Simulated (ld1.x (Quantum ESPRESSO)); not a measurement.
# Fe: generating and testing an ultrasoft potential, part 2 of 2

Aim: build the potential from the settings below, then test how well it stands in for the atom: other configurations, scattering, ghost states and the plane-wave cutoff that it needs.

ld1.x (Quantum ESPRESSO) 7.5; PBEsol, scalar-relativistic. Step numbers count through all parts.

### 3 Configuration tests

The input, Fe.test.in:

```
 &input
   title='Fe', zed=26., rel=1, dft='PBESOL', iswitch=2,
   config='[Ar] 3d6 4s2 4p0'
 /
 &test
   file_pseudo='Fe.UPF', nconf=8,
   configts(1)='3s2 3p6 3d6 4s2 4p0',
   configts(2)='3s2 3p6 3d6 4s1 4p0',
   configts(3)='3s2 3p6 3d6 4s0 4p0',
   configts(4)='3s2 3p6 3d5 4s0 4p0',
   configts(5)='3s2 3p6 3d4 4s0 4p0',
   configts(6)='3s2 3p5 3d6 4s2 4p0',
   configts(7)='3s2 3p6 3d7 4s0 4p0',
   configts(8)='3s1 3p6 3d6 4s2 4p0'
 /
```

Run with:

```sh
$ ld1.x < Fe.test.in > Fe.test.out
```

Fe.test.out, the pseudopotential blocks:

```text
     ---------------------- Testing the pseudopotential ----------------------

     Fe
     scalar relativistic calculation

     atomic number is 26.00   valence charge is 16.00
     dft =PBESOL   lsd =0 sic =0 latt =0  beta=0.20 tr2=1.0E-14
     mesh =1191 r(mesh) = 101.18024 xmin = -7.00 dx = 0.01250

     n l     nl             e AE (Ry)        e PS (Ry)    De AE-PS (Ry)
     1 0     3S   1( 2.00)       -6.89168       -6.89162       -0.00007
     2 1     3P   1( 6.00)       -4.40434       -4.40428       -0.00006
     3 2     3D   1( 6.00)       -0.55338       -0.55334       -0.00004
     2 0     4S   1( 2.00)       -0.39031       -0.39029       -0.00002
     3 1     4P   1( 0.00)       -0.09549       -0.09549       -0.00001

     eps = 9.2E-15  iter = 28

     Etot =   -2542.526533 Ry,   -1271.263267 Ha,  -34592.835770 eV
     Etotps =  -248.117080 Ry,    -124.058540 Ha,   -3375.804847 eV

     Ekin =      62.307518 Ry,      31.153759 Ha,     847.736964 eV
     Encl =    -523.324550 Ry,    -261.662275 Ha,   -7120.193235 eV
     Ehrt =     211.023734 Ry,     105.511867 Ha,    2871.124170 eV
     Ecxc =     -26.134061 Ry,     -13.067031 Ha,    -355.572021 eV
     (Ecc =      -0.317688 Ry,      -0.158844 Ha,      -4.322361 eV)
     Epseu=      28.010280 Ry,      14.005140 Ha,     381.099275 eV

     ---------------------- End of pseudopotential test ----------------------

     ---------------------- Testing the pseudopotential ----------------------

     Fe
     scalar relativistic calculation

     atomic number is 26.00   valence charge is 16.00
     dft =PBESOL   lsd =0 sic =0 latt =0  beta=0.20 tr2=1.0E-14
     mesh =1191 r(mesh) = 101.18024 xmin = -7.00 dx = 0.01250

     n l     nl             e AE (Ry)        e PS (Ry)    De AE-PS (Ry)
     1 0     3S   1( 2.00)       -7.51873       -7.51866       -0.00007
     2 1     3P   1( 6.00)       -5.03237       -5.03234       -0.00004
     3 2     3D   1( 6.00)       -1.17477       -1.17517        0.00040
     2 0     4S   1( 1.00)       -0.90596       -0.90592       -0.00004
     3 1     4P   1( 0.00)       -0.53612       -0.53621        0.00009

     eps = 2.2E-15  iter = 26

     Etot =   -2541.883795 Ry,   -1270.941898 Ha,  -34584.090871 eV
     Etotps =  -247.474297 Ry,    -123.737148 Ha,   -3367.059339 eV
     dEtot_ae =       0.642738 Ry
     dEtot_ps =       0.642783 Ry,   Delta E=      -0.000045 Ry

     Ekin =      61.464282 Ry,      30.732141 Ha,     836.264160 eV
     Encl =    -513.401800 Ry,    -256.700900 Ha,   -6985.187339 eV
     Ehrt =     201.384811 Ry,     100.692405 Ha,    2739.979938 eV
     Ecxc =     -25.775373 Ry,     -12.887686 Ha,    -350.691809 eV
     (Ecc =      -0.317688 Ry,      -0.158844 Ha,      -4.322361 eV)
     Epseu=      28.853783 Ry,      14.426891 Ha,     392.575711 eV

     ---------------------- End of pseudopotential test ----------------------

     ---------------------- Testing the pseudopotential ----------------------

     Fe
     scalar relativistic calculation

     atomic number is 26.00   valence charge is 16.00
     dft =PBESOL   lsd =0 sic =0 latt =0  beta=0.20 tr2=1.0E-14
     mesh =1191 r(mesh) = 101.18024 xmin = -7.00 dx = 0.01250

     n l     nl             e AE (Ry)        e PS (Ry)    De AE-PS (Ry)
     1 0     3S   1( 2.00)       -8.24446       -8.24437       -0.00009
     2 1     3P   1( 6.00)       -5.75858       -5.75850       -0.00008
     3 2     3D   1( 6.00)       -1.88776       -1.88877        0.00101
     2 0     4S   1( 0.00)       -1.46946       -1.46939       -0.00008
     3 1     4P   1( 0.00)       -1.03466       -1.03492        0.00026

     eps = 5.9E-15  iter = 42

     Etot =   -2540.699320 Ry,   -1270.349660 Ha,  -34567.975261 eV
     Etotps =  -246.289756 Ry,    -123.144878 Ha,   -3350.942842 eV
     dEtot_ae =       1.827214 Ry
     dEtot_ps =       1.827324 Ry,   Delta E=      -0.000110 Ry

     Ekin =      59.936266 Ry,      29.968133 Ha,     815.474443 eV
     Encl =    -501.927122 Ry,    -250.963561 Ha,   -6829.066391 eV
     Ehrt =     190.899950 Ry,      95.449975 Ha,    2597.326143 eV
     Ecxc =     -25.417074 Ry,     -12.708537 Ha,    -345.816902 eV
     (Ecc =      -0.317688 Ry,      -0.158844 Ha,      -4.322361 eV)
     Epseu=      30.218223 Ry,      15.109111 Ha,     411.139865 eV

     ---------------------- End of pseudopotential test ----------------------

     ---------------------- Testing the pseudopotential ----------------------

     Fe
     scalar relativistic calculation

     atomic number is 26.00   valence charge is 16.00
     dft =PBESOL   lsd =0 sic =0 latt =0  beta=0.20 tr2=1.0E-14
     mesh =1191 r(mesh) = 101.18024 xmin = -7.00 dx = 0.01250

     n l     nl             e AE (Ry)        e PS (Ry)    De AE-PS (Ry)
     1 0     3S   1( 2.00)       -9.61863       -9.61856       -0.00008
     2 1     3P   1( 6.00)       -7.11442       -7.11325       -0.00117
     3 2     3D   1( 5.00)       -3.17346       -3.17147       -0.00199
     2 0     4S   1( 0.00)       -2.27969       -2.27962       -0.00007
     3 1     4P   1( 0.00)       -1.75335       -1.74911       -0.00424

     eps = 3.0E-15  iter = 13

     Etot =   -2538.186606 Ry,   -1269.093303 Ha,  -34533.788044 eV
     Etotps =  -243.777116 Ry,    -121.888558 Ha,   -3316.756629 eV
     dEtot_ae =       4.339928 Ry
     dEtot_ps =       4.339964 Ry,   Delta E=      -0.000036 Ry

     Ekin =      58.672966 Ry,      29.336483 Ha,     798.286364 eV
     Encl =    -478.974518 Ry,    -239.487259 Ha,   -6516.780300 eV
     Ehrt =     172.599906 Ry,      86.299953 Ha,    2348.341349 eV
     Ecxc =     -24.196665 Ry,     -12.098332 Ha,    -329.212394 eV
     (Ecc =      -0.317688 Ry,      -0.158844 Ha,      -4.322361 eV)
     Epseu=      28.121195 Ry,      14.060598 Ha,     382.608351 eV

     ---------------------- End of pseudopotential test ----------------------

     ---------------------- Testing the pseudopotential ----------------------

     Fe
     scalar relativistic calculation

     atomic number is 26.00   valence charge is 16.00
     dft =PBESOL   lsd =0 sic =0 latt =0  beta=0.20 tr2=1.0E-14
     mesh =1191 r(mesh) = 101.18024 xmin = -7.00 dx = 0.01250

     n l     nl             e AE (Ry)        e PS (Ry)    De AE-PS (Ry)
     1 0     3S   1( 2.00)      -11.18304      -11.18436        0.00132
     2 1     3P   1( 6.00)       -8.65631       -8.65338       -0.00293
     3 2     3D   1( 4.00)       -4.65504       -4.64790       -0.00714  !
     2 0     4S   1( 0.00)       -3.19327       -3.19117       -0.00210
     3 1     4P   1( 0.00)       -2.58439       -2.55574       -0.02865  !

     eps = 8.5E-15  iter = 42

     Etot =   -2534.287505 Ry,   -1267.143752 Ha,  -34480.738072 eV
     Etotps =  -239.882516 Ry,    -119.941258 Ha,   -3263.767892 eV
     dEtot_ae =       8.239029 Ry
     dEtot_ps =       8.234564 Ry,   Delta E=       0.004465 Ry

     Ekin =      58.043881 Ry,      29.021941 Ha,     789.727234 eV
     Encl =    -452.500238 Ry,    -226.250119 Ha,   -6156.579371 eV
     Ehrt =     153.140235 Ry,      76.570117 Ha,    2083.579042 eV
     Ecxc =     -22.733274 Ry,     -11.366637 Ha,    -309.301944 eV
     (Ecc =      -0.317688 Ry,      -0.158844 Ha,      -4.322361 eV)
     Epseu=      24.166880 Ry,      12.083440 Ha,     328.807147 eV

     ---------------------- End of pseudopotential test ----------------------

     ---------------------- Testing the pseudopotential ----------------------

     Fe
     scalar relativistic calculation

     atomic number is 26.00   valence charge is 16.00
     dft =PBESOL   lsd =0 sic =0 latt =0  beta=0.20 tr2=1.0E-14
     mesh =1191 r(mesh) = 101.18024 xmin = -7.00 dx = 0.01250

     n l     nl             e AE (Ry)        e PS (Ry)    De AE-PS (Ry)
     1 0     3S   1( 2.00)       -8.07725       -8.07699       -0.00027
     2 1     3P   1( 5.00)       -5.57404       -5.57134       -0.00270
     3 2     3D   1( 6.00)       -1.64488       -1.64554        0.00066
     2 0     4S   1( 2.00)       -1.04346       -1.04341       -0.00006
     3 1     4P   1( 0.00)       -0.62811       -0.62729       -0.00082

     eps = 7.2E-15  iter = 15

     Etot =   -2537.560710 Ry,   -1268.780355 Ha,  -34525.272295 eV
     Etotps =  -243.151216 Ry,    -121.575608 Ha,   -3308.240825 eV
     dEtot_ae =       4.965824 Ry
     dEtot_ps =       4.965864 Ry,   Delta E=      -0.000040 Ry

     Ekin =      62.011677 Ry,      31.005839 Ha,     843.711848 eV
     Encl =    -503.231638 Ry,    -251.615819 Ha,   -6846.815241 eV
     Ehrt =     194.032240 Ry,      97.016120 Ha,    2639.943109 eV
     Ecxc =     -24.978723 Ry,     -12.489361 Ha,    -339.852835 eV
     (Ecc =      -0.317688 Ry,      -0.158844 Ha,      -4.322361 eV)
     Epseu=      29.015228 Ry,      14.507614 Ha,     394.772294 eV

     ---------------------- End of pseudopotential test ----------------------

     ---------------------- Testing the pseudopotential ----------------------

     Fe
     scalar relativistic calculation

     atomic number is 26.00   valence charge is 16.00
     dft =PBESOL   lsd =0 sic =0 latt =0  beta=0.20 tr2=1.0E-14
     mesh =1191 r(mesh) = 101.18024 xmin = -7.00 dx = 0.01250

     n l     nl             e AE (Ry)        e PS (Ry)    De AE-PS (Ry)
     1 0     3S   1( 2.00)       -7.12003       -7.11859       -0.00144
     2 1     3P   1( 6.00)       -4.64562       -4.64410       -0.00152
     3 2     3D   1( 7.00)       -0.84291       -0.84325        0.00034
     2 0     4S   1( 0.00)       -0.78389       -0.78310       -0.00079
     3 1     4P   1( 0.00)       -0.44991       -0.44954       -0.00037

     eps = 6.0E-15  iter = 18

     Etot =   -2542.041982 Ry,   -1271.020991 Ha,  -34586.243109 eV
     Etotps =  -247.633367 Ry,    -123.816684 Ha,   -3369.223604 eV
     dEtot_ae =       0.484552 Ry
     dEtot_ps =       0.483712 Ry,   Delta E=       0.000839 Ry

     Ekin =      61.400350 Ry,      30.700175 Ha,     835.394321 eV
     Encl =    -520.423202 Ry,    -260.211601 Ha,   -7080.718382 eV
     Ehrt =     206.902654 Ry,     103.451327 Ha,    2815.054015 eV
     Ecxc =     -26.328362 Ry,     -13.164181 Ha,    -358.215610 eV
     (Ecc =      -0.317688 Ry,      -0.158844 Ha,      -4.322361 eV)
     Epseu=      30.815193 Ry,      15.407596 Ha,     419.262053 eV

     ---------------------- End of pseudopotential test ----------------------

     ---------------------- Testing the pseudopotential ----------------------

     Fe
     scalar relativistic calculation

     atomic number is 26.00   valence charge is 16.00
     dft =PBESOL   lsd =0 sic =0 latt =0  beta=0.20 tr2=1.0E-14
     mesh =1191 r(mesh) = 101.18024 xmin = -7.00 dx = 0.01250

     n l     nl             e AE (Ry)        e PS (Ry)    De AE-PS (Ry)
     1 0     3S   1( 1.00)       -8.09598       -8.10035        0.00437
     2 1     3P   1( 6.00)       -5.59155       -5.59199        0.00045
     3 2     3D   1( 6.00)       -1.66116       -1.66308        0.00192
     2 0     4S   1( 2.00)       -1.04371       -1.04378        0.00008
     3 1     4P   1( 0.00)       -0.62796       -0.62396       -0.00400

     eps = 4.3E-15  iter = 16

     Etot =   -2535.056796 Ry,   -1267.528398 Ha,  -34491.204816 eV
     Etotps =  -240.644224 Ry,    -120.322112 Ha,   -3274.131470 eV
     dEtot_ae =       7.469737 Ry
     dEtot_ps =       7.472855 Ry,   Delta E=      -0.003118 Ry

     Ekin =      61.463861 Ry,      30.731930 Ha,     836.258426 eV
     Encl =    -502.743816 Ry,    -251.371908 Ha,   -6840.178083 eV
     Ehrt =     193.768342 Ry,      96.884171 Ha,    2636.352605 eV
     Ecxc =     -24.942070 Ry,     -12.471035 Ha,    -339.354149 eV
     (Ecc =      -0.317688 Ry,      -0.158844 Ha,      -4.322361 eV)
     Epseu=      31.809459 Ry,      15.904729 Ha,     432.789731 eV

     ---------------------- End of pseudopotential test ----------------------
```

Energies count from the reference configuration 3s2 3p6 3d6 4s2 4p0; the error is all-electron less pseudo. The frozen-core shift comes from a second all-electron run, not shown, with the core orbitals held at their reference shape; it is that run's ΔE less the relaxed one.

```csv
valence configuration,charge,ΔE all-electron (eV),error AE − PS (meV),frozen-core shift (meV)
3s2 3p6 3d6 4s1 4p0,+1,8.745,-0.6,+0.9
3s2 3p6 3d6 4s0 4p0,+2,24.861,-1.5,+2.3
3s2 3p6 3d5 4s0 4p0,+3,59.048,-0.5,-0.7
3s2 3p6 3d4 4s0 4p0,+4,112.098,+61,-4.2
3s2 3p5 3d6 4s2 4p0,+1,67.563,-0.5,+17
3s2 3p6 3d7 4s0 4p0,+1,6.593,+11,+4.4
3s1 3p6 3d6 4s2 4p0,+1,101.631,-42,+14
```

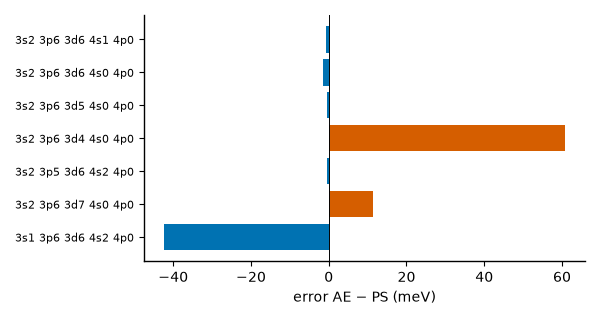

Error of the potential in each test configuration.

### 4 Scattering by logarithmic derivatives

Taken from the files of the generation run. The phase is arctan(r·u′/u) with u = r·R, unwrapped, with energies in Ry. A pole is an energy at which the radial function vanishes at the test radius. The pseudo phase is shifted by a multiple of π to meet the all-electron one at the reference energy. Levels narrower than the energy grid can be missing from the poles. Left out: s, where the overlap operator is not positive , so their phases aren't trusted. The last column is the largest difference on the grid between −1 and +1 Ry.

| channel | radius (bohr) | reference (Ry) | poles AE | poles PS | window around the reference with phases within 0.05 rad (Ry) | largest difference near zero (rad) |
| --- | --- | --- | --- | --- | --- | --- |
| p | 1.71 | -0.10 | -4.01 | -4.01 | below 2.8 | 0.001 |
| d | 1.71 | -0.55 | 0.24 | 0.25 | below 4.8 | 0.004 |

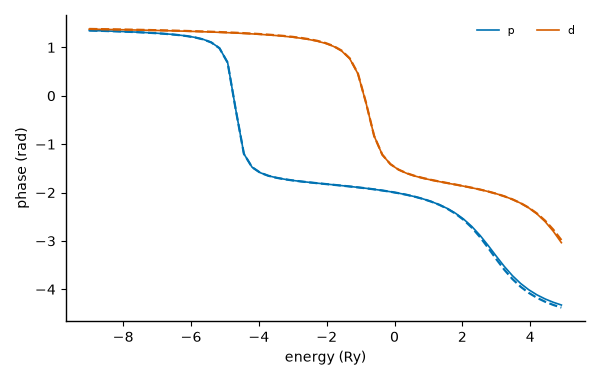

All-electron (solid) and pseudo (dashed) phases against energy.

### 5 Plane-wave convergence, by spherical Bessel functions

A separate test, outside the generator: the pseudo-atom's Hamiltonian at the reference potential is diagonalised in spherical Bessel functions j_l(qr) that vanish at 20 bohr, with q² up to the cutoff.

No cutoffs are read. The overlap operator is not positive in s (lowest eigenvalue -12.925), so the test is not defined there. The ghost test is not conclusive.

### 6 Results

What follows sums up all 2 parts.

```
                                                quantity                             value
                                                 cutoffs                    not determined
                                            bound ghosts                    not determined
                            largest test error (AE − PS)  +61 meV, for 3s2 3p6 3d4 4s0 4p0
largest phase difference near zero energy, channels read                         0.004 rad
         lowest eigenvalue of the overlap (Bessel basis)                       -12.925 (s)
               density cutoff estimated by the generator                            384 Ry
```

In words: The overlap operator is not positive definite in s, so a plane-wave run would break down once the basis is large enough. By total energies transferability is fair: the largest error is 61 meV on 112.1 eV, for 3s2 3p6 3d4 4s0 4p0. That test lies far up in energy; among those under 40 eV, nearer to bonding, the largest error is 11 meV. Freezing the core alone would shift it much less, so the error comes from the pseudisation. No cutoffs are read. Ghosts could not be judged. Near zero energy the phases of the channels with partial waves that could be evaluated agree within 0.004 rad.

Run time: the run behind this took 6 s of wall time on one thread of Intel Xeon Platinum 8375C. The machine was shared with other jobs.
